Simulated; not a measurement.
# Simulated STM of Au(100)-p(2x2)-La surface alloy, part 2 of 3

Wanted: filled- and empty-state images of Au(100)-p(2x2)-La surface alloy.

Plane-wave DFT, PBE-D3(BJ), built-in PAW (the session's first sound run).

So far, work function, upper face (eV): step 2 (relaxing the slab) 3.37.

## (3) Images and spectra

This step: plane-wave DFT, PBE-D3(BJ), built-in PAW; Tersoff-Hamann images.

In the Tersoff-Hamann model the current follows the density of the states between the Fermi level and the bias, at the tip's place. That density is a faint tail, so the mesh is dense, empty bands are added and converged tightly, and narrow windows give the spectrum.

Input file input.yaml:

```yaml
crystal:
  lattice:
    - [5.7699913345, 0.0, 0.0]
    - [0.0, 5.7699913345, 0.0]
    - [0.0, 0.0, 24.556]
  atoms:
    - { symbol: Au, position: [0.25, 0.25, 0.346147581] }
    - { symbol: Au, position: [0.25, 0.75, 0.346147581] }
    - { symbol: Au, position: [0.75, 0.25, 0.346147581] }
    - { symbol: Au, position: [0.75, 0.75, 0.346147581] }
    - { symbol: Au, position: [0.0, 0.0, 0.4292230005] }
    - { symbol: Au, position: [0.0, 0.5, 0.4292230005] }
    - { symbol: Au, position: [0.5, 0.0, 0.4292230005] }
    - { symbol: Au, position: [0.5, 0.5, 0.4292230005] }
    - { symbol: Au, position: [0.2521020773, 0.2521020773, 0.5147743235] }
    - { symbol: Au, position: [0.2521020773, 0.7478979227, 0.5147743235] }
    - { symbol: Au, position: [0.7478979227, 0.2521020773, 0.5147743235] }
    - { symbol: Au, position: [0.7478979227, 0.7478979227, 0.5147743235] }
    - { symbol: Au, position: [0.0, 0.0, 0.6049357255] }
    - { symbol: Au, position: [0.0, 0.5, 0.6009286747] }
    - { symbol: Au, position: [0.5, 0.0, 0.6009286747] }
    - { symbol: La, position: [0.5, 0.5, 0.6211952491] }
kpoints:
  mp_grid: { grid: [10, 10, 1] }
hamiltonian:
  xc: pbe
  dispersion: d3bj
scf:
  occupations: { method: fermi_dirac, width: 0.05 }
  convergence: { dr2_threshold: 1.0e-09 }
  n_extra_bands: 31
efield:
  axis: 3
  dipole_correction: true
  ramp_position: 0.97
  ramp_width: 0.06
output:
  band_densities:
    - { e_range: [-0.3, 0] }
    - { e_range: [-1.0, 0] }
    - { e_range: [-2.0, 0] }
    - { e_range: [0, 0.3] }
    - { e_range: [0, 1.0] }
    - { e_range: [0, 2.0] }
    - { e_range: [-2.0, -1.8] }
    - { e_range: [-1.8, -1.6] }
    - { e_range: [-1.6, -1.4] }
    - { e_range: [-1.4, -1.2] }
    - { e_range: [-1.2, -1.0] }
    - { e_range: [-1.0, -0.8] }
    - { e_range: [-0.8, -0.6] }
    - { e_range: [-0.6, -0.4] }
    - { e_range: [-0.4, -0.2] }
    - { e_range: [-0.2, 0.0] }
    - { e_range: [0.0, 0.2] }
    - { e_range: [0.2, 0.4] }
    - { e_range: [0.4, 0.6] }
    - { e_range: [0.6, 0.8] }
    - { e_range: [0.8, 1.0] }
    - { e_range: [1.0, 1.2] }
    - { e_range: [1.2, 1.4] }
    - { e_range: [1.4, 1.6] }
    - { e_range: [1.6, 1.8] }
    - { e_range: [1.8, 2.0] }
  band_residual_tolerance: 0.0001
  dos: { projected: true, e_range: [-5, 4] }
  write_potential: true
  write_density: true
  volumetric_format: npy
```

Run with:

```sh
> dft run input.yaml --threads 4 --pin off --max-ram 12288MiB --backend cpu --events-out ev --progress --plain --runs-dir out
```

Numbers of over 12 decimals in the logs are rounded to 6 here.

The log of the run:

```text
La: projections on atomic orbitals take those of the free atom [Kr 4d10] 4f0 5s2 5p6 5d1 6s2, of charge +0.00 (hamiltonian.pseudopotentials.projection_atoms); the dataset's partial waves leave at most 1.9e-5 of an orbital's norm unspanned inside its sphere
[...]
Crystal: 16 atoms, lattice volume = 817.538 Å³
Basis set: ecut = 420 eV, 16087 PW (Γ)
Bands: 179, of which v1, the nominal top of the filled ones, is band 148 counted from 1 (147 counted from 0)
Symmetry: 8 space group operations
[...]
k-points: 21 of 100
[...]
SCF iter   1: F=—  HF=-203496.417269 eV  |F-HF|=—  |Δ(HF+E_count)|=         —  Δρ=3.12e-3  dr2=9.45e-1  ethr=1.77e-3  p=0.313 e·Å  D=6.92e-2 V/Å  ΔV_dip=-1.70 eV  dr2_dipole=7.87e-2  V_vac-E_F(+/−)=3.00/4.70 eV  ⟨swp⟩=7.0  Hψ=14091  notcnv=0  defer=191
[...]
SCF iter  11: F=-203496.378972 eV  HF=-203496.378972 eV  |F-HF|=1.54e-9  |Δ(HF+E_count)|=   8.03e-9  Δρ=2.86e-7  dr2=7.24e-10  ethr=1.00e-12  p=0.322 e·Å  D=7.12e-2 V/Å  ΔV_dip=-1.75 eV  dr2_dipole=3.47e-13  V_vac-E_F(+/−)=3.35/5.10 eV  ⟨swp⟩=20.8  Hψ=16243  notcnv=0
SCF 1 converged in 11 iterations: F = -203496.378972 eV  dr2 = 7.24e-10
[...]
NSCF: frozen V_eff on 8 k-points
efield: sawtooth ramp at fractional position 0.9700 (kept from the solve that this one continues, or follows in the run), width 0.0600; the density the first Hamiltonian is built on has a dipole p = 0.322 e·Å; the dipole correction subtracts the counter field D = 7.12e-2 V/Å, which shifts the + side's vacuum level by -1.75 eV against the − side's; the planar-averaged density in the ramp window peaks in size at 2.1e-5 e/Å³
[...]
SCF converged after 11 iterations
Free energy (F): -203496.378972 eV
[...]
Internal energy: -203496.339262 eV  (E = F + TS)
E sigma→0 (E₀):  -203496.359117 eV
Entropy (-TS):   -0.039709 eV (-2.482 meV/atom)
Fermi energy:    4.243332 eV
Dipole field:    D = 0.071241 V/Å  (p = 0.321866 e·Å, saw-weighted, corrected)
Work function:   Φ+ = 3.3481 eV   Φ− = 5.0975 eV
[...]
--- Band table (eV; the first three rows and the last of 21) ---
  k-point 0: bands = [... 144 lower, 3.8870, 4.0838, 4.0838, 4.4156, 4.4156, 4.4247, 4.4307, 4.6833, ... 27 higher]
  k-point 1: bands = [... 144 lower, 3.3971, 3.8343, 4.1606, 4.4577, 4.4601, 4.5661, 4.7078, 5.1277, ... 27 higher]
  k-point 2: bands = [... 144 lower, 3.5171, 3.7667, 4.2982, 4.3135, 4.6031, 4.7481, 4.8775, 5.3747, ... 27 higher]
  k-point 20: bands = [... 144 lower, 2.6290, 2.6290, 3.0871, 3.8464, 3.8464, 4.0489, 5.0594, 5.2278, ... 27 higher]
--- Band densities, each state counted as filled ---
  window                                       electrons  max residual (eV)  cut levels
  e_range: [-0.3, 0]                            1.500000             2.4e-6           0
  e_range: [-1, 0]                              5.260000             2.4e-6           0
  e_range: [-2, 0]                             16.700000             2.4e-6           0
  e_range: [0, 0.3]                             2.320000             3.1e-5           0
  e_range: [0, 1]                               6.720000             4.3e-5           0
  e_range: [0, 2]                              26.100000             3.9e-5           0
  e_range: [-2, -1.8]                           6.020000             1.7e-6           0
  e_range: [-1.8, -1.6]                         1.900000             1.8e-6           0
  e_range: [-1.6, -1.4]                         1.460000             2.0e-6           0
  e_range: [-1.4, -1.2]                         0.720000             1.8e-6           0
  e_range: [-1.2, -1]                           1.340000             1.7e-6           0
  e_range: [-1, -0.8]                           1.200000             1.2e-6           0
  e_range: [-0.8, -0.6]                         0.980000             1.3e-6           0
  e_range: [-0.6, -0.4]                         1.280000             1.3e-6           0
  e_range: [-0.4, -0.2]                         0.940000             1.5e-6           0
  e_range: [-0.2, 0]                            0.860000             2.4e-6           0
  e_range: [0, 0.2]                             1.440000             2.9e-5           0
  e_range: [0.2, 0.4]                           1.480000             3.5e-5           0
  e_range: [0.4, 0.6]                           1.460000             4.3e-5           0
  e_range: [0.6, 0.8]                           0.720000             3.3e-5           0
  e_range: [0.8, 1]                             1.620000             3.0e-5           0
  e_range: [1, 1.2]                             1.320000             2.8e-5           0
  e_range: [1.2, 1.4]                           4.860000             2.7e-5           0
  e_range: [1.4, 1.6]                           9.480000             3.4e-5           0
  e_range: [1.6, 1.8]                           1.740000             3.0e-5           0
  e_range: [1.8, 2]                             1.980000             2.8e-5           0
```

The job ended after 2.2 min (4 threads of Intel Xeon Platinum 8223CL at 3.00GHz (Skylake/Cascade Lake), shared host; peak memory 4.8 GiB).

Numbers from this step:

- energy at zero smearing: -203496.3591 eV
- work function, upper face: 3.348 eV
- work function, lower face: 5.097 eV
- dipole along the normal: 0.3219 e·Å
- decay constant at -0.3 V: 1.029 Å⁻¹
- decay constant at -1 V: 1.029 Å⁻¹
- decay constant at -2 V: 1.059 Å⁻¹
- decay constant at +0.3 V: 1.005 Å⁻¹
- decay constant at +1 V: 0.9170 Å⁻¹
- decay constant at +2 V: 0.7045 Å⁻¹
- step between the vacuum levels: -1.749 eV

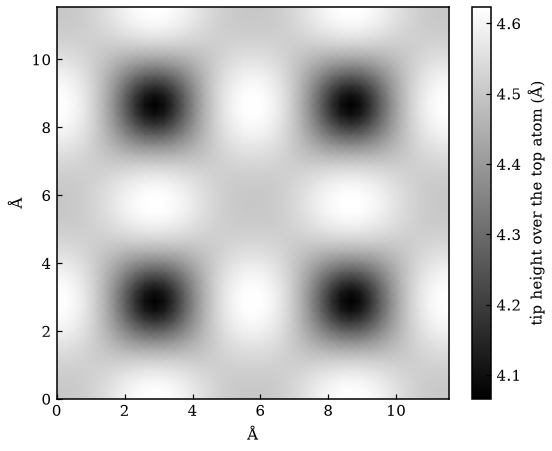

Tip height over the top atom over a1 and a2. Constant current at the density 7.988e-06 e/Å^3, sample bias +0.3 V. The cell is repeated, with its origin at the lower left corner.

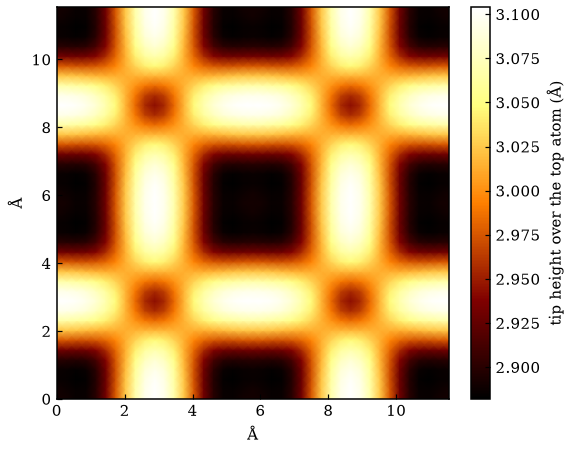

Tip height over the top atom over a1 and a2. Constant current at the density 4.170e-04 e/Å^3, sample bias +1 V. The cell is repeated, with its origin at the lower left corner.

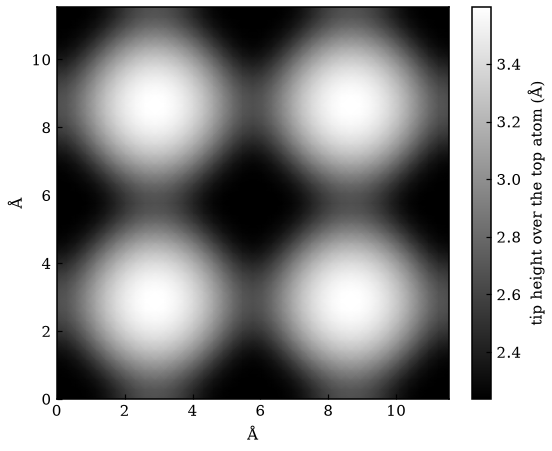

Tip height over the top atom over a1 and a2. Constant current at the density 4.027e-03 e/Å^3, sample bias +2 V. The cell is repeated, with its origin at the lower left corner.

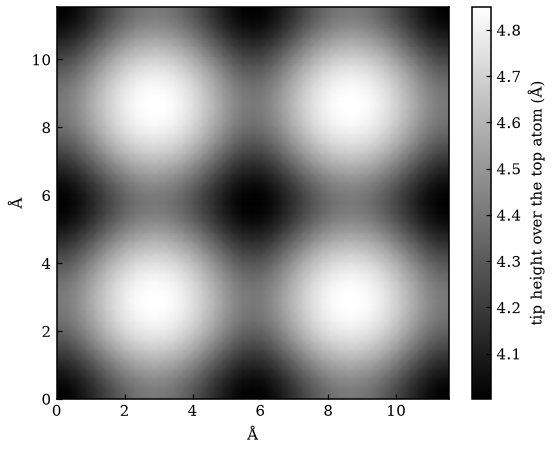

Tip height over the top atom over a1 and a2. Constant current at the density 4.976e-04 e/Å^3, sample bias +2 V. The cell is repeated, with its origin at the lower left corner.

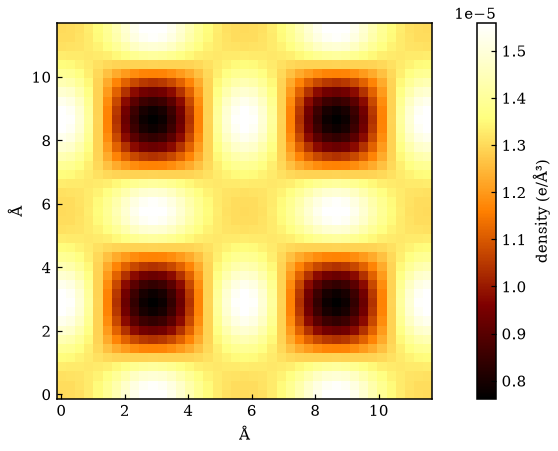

Density over a1 and a2. Constant height 4.5 Å over the top atom, sample bias -1 V. The cell is repeated, with its origin at the lower left corner.

The local density of states 4 A over the top atom by energy, zero at the Fermi level; values in e/(Å³ eV):

```csv
energy (eV),mean over the cell,over La (atom 16),over Au (atom 13)
-1.90,8.9e-6,5.4e-6,1.1e-5
-1.70,8.2e-6,4.7e-6,8.6e-6
-1.50,7.9e-6,4.1e-6,8.2e-6
-1.30,7.1e-6,4.2e-6,8.2e-6
-1.10,1.6e-5,7.1e-6,2.0e-5
-0.90,2.1e-5,9.9e-6,2.0e-5
-0.70,2.7e-5,1.4e-5,3.0e-5
-0.50,7.0e-5,4.2e-5,6.6e-5
-0.30,3.5e-5,2.4e-5,2.8e-5
-0.10,2.8e-5,9.0e-6,3.3e-5
0.10,7.3e-5,3.4e-5,7.0e-5
0.30,5.9e-5,3.3e-5,4.9e-5
0.50,5.4e-5,5.5e-5,5.3e-5
0.70,1.9e-5,1.8e-5,1.7e-5
0.90,1.3e-4,1.6e-4,1.1e-4
1.10,1.2e-4,1.5e-4,7.7e-5
1.30,1.6e-4,2.1e-4,1.7e-4
1.50,0.00170,0.00325,9.5e-4
1.70,8.8e-4,0.00186,4.1e-4
1.90,0.00189,0.00462,5.9e-4
```

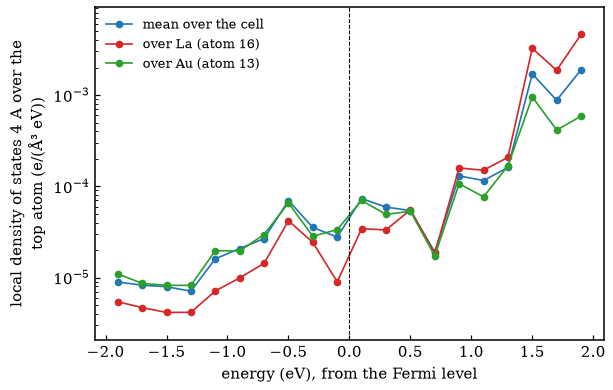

Local density of states 4 A over the top atom against energy.

States from -2 to 0 eV. Table of planar mean of the window's density by height over the top atom:

```csv
height over the top atom (Å),planar mean of the window's density (e/Å³)
1.50,0.00772
1.75,0.00475
2.00,0.00289
2.25,0.00174
2.50,0.00105
2.75,6.3e-4
3.00,3.7e-4
3.25,2.2e-4
3.50,1.3e-4
3.75,7.8e-5
4.00,4.6e-5
4.25,2.7e-5
4.50,1.6e-5
4.75,9.2e-6
5.00,5.4e-6
5.25,3.2e-6
5.50,1.8e-6
5.75,1.1e-6
6.00,6.3e-7
6.25,3.7e-7
6.50,2.2e-7
6.75,1.3e-7
7.00,7.4e-8
7.25,4.3e-8
```

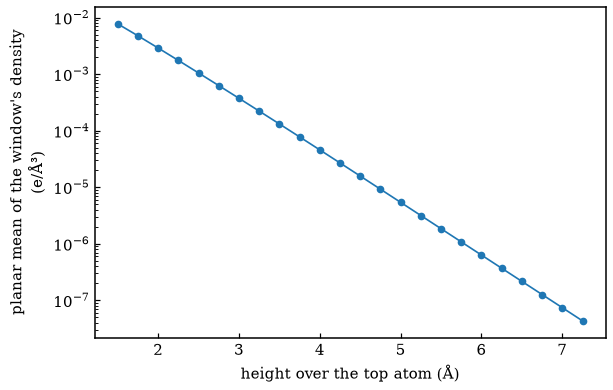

Planar mean of the window's density, plotted against height over the top atom.

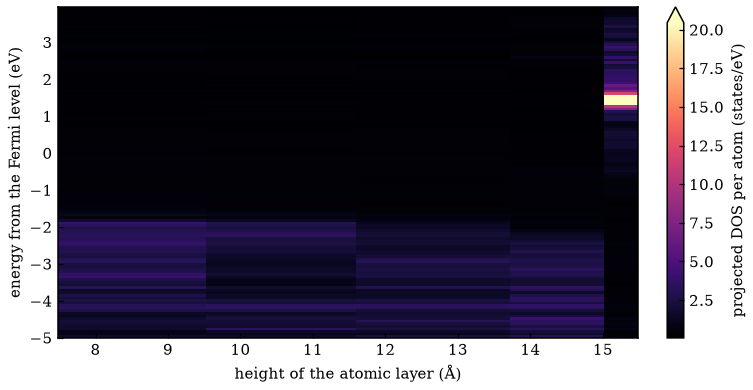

Projected DOS per atom over height of the atomic layer and energy from the Fermi level. Layers: Au4 Au4 Au4 Au3 La from below.

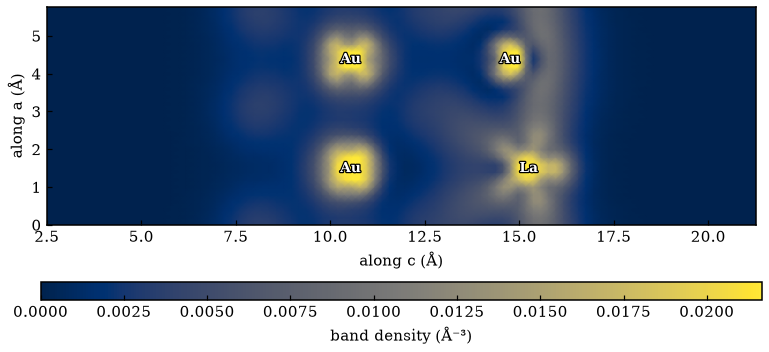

Band density in the ca plane at fractional y = 0.500, with atoms of Au and La within 0.2 Å of it. The map starts off the cell's origin, so that atoms lie inside it. The far vacuum is left out of the map.

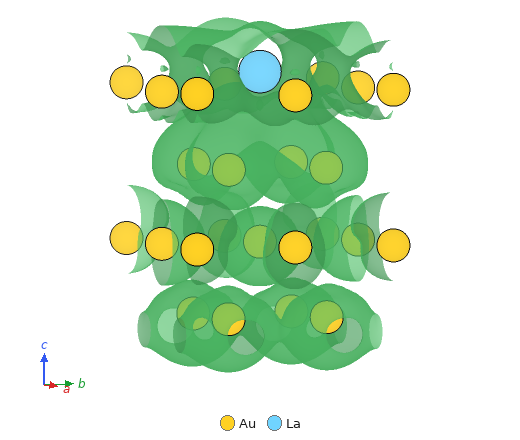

Surface of band density = 0.0034 Å⁻³, which holds about 70 % of the integral of its size.

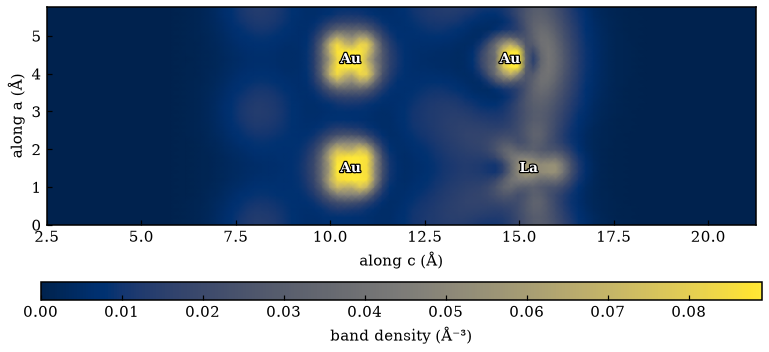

Band density in the ca plane at fractional y = 0.500, with atoms of Au and La within 0.2 Å of it. The map starts off the cell's origin, so that atoms lie inside it. The far vacuum is left out of the map.

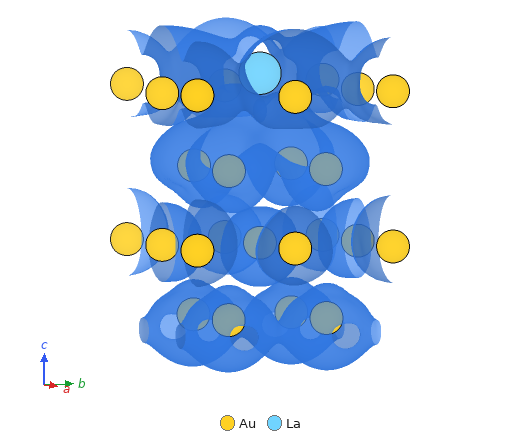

Surface of band density = 0.012 Å⁻³, which holds about 70 % of the integral of its size.

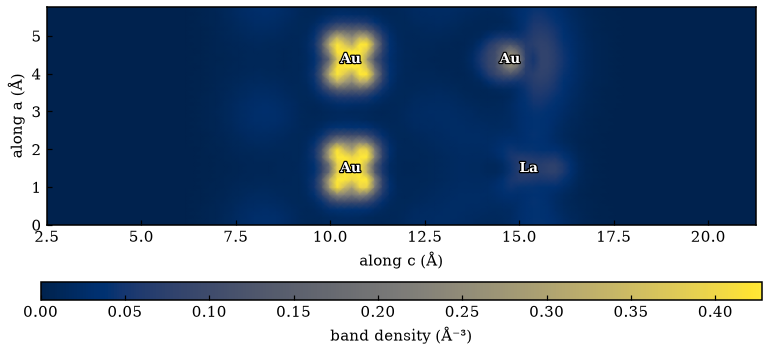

Band density in the ca plane at fractional y = 0.500, with atoms of Au and La within 0.2 Å of it. The map starts off the cell's origin, so that atoms lie inside it. The far vacuum is left out of the map.

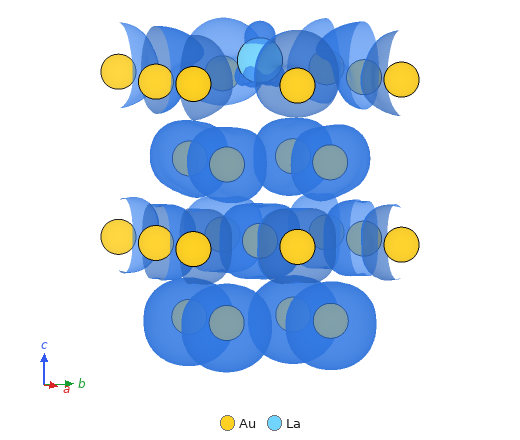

Surface of band density = 0.044 Å⁻³, which holds about 70 % of the integral of its size.

By hand: a state at energy E under a flat barrier decays with κ = 0.512 √(barrier in eV) Å⁻¹. For the window at +0.3 V the mean barrier is 3.35 − (+0.15) = 3.20 eV, so κ = 0.92 Å⁻¹ for states at the zone centre; the fit gives 1.01 Å⁻¹. It is larger, as for states with momentum along the surface, which decay faster.

Over the biases and setpoints the corrugation runs from 0.12 to 1.4 Å.

(Part 2 of 3 ends here.)

[Logs are printed without paths, hosts, clocks, repeated set-up lines and the standing remarks that a program may print on its own settings, such as how far it seeks lower states.]

[Hosts, paths, dates, database ids (printed as entryN), source tags and the programs' standing remarks are cut or masked in the printed files.]
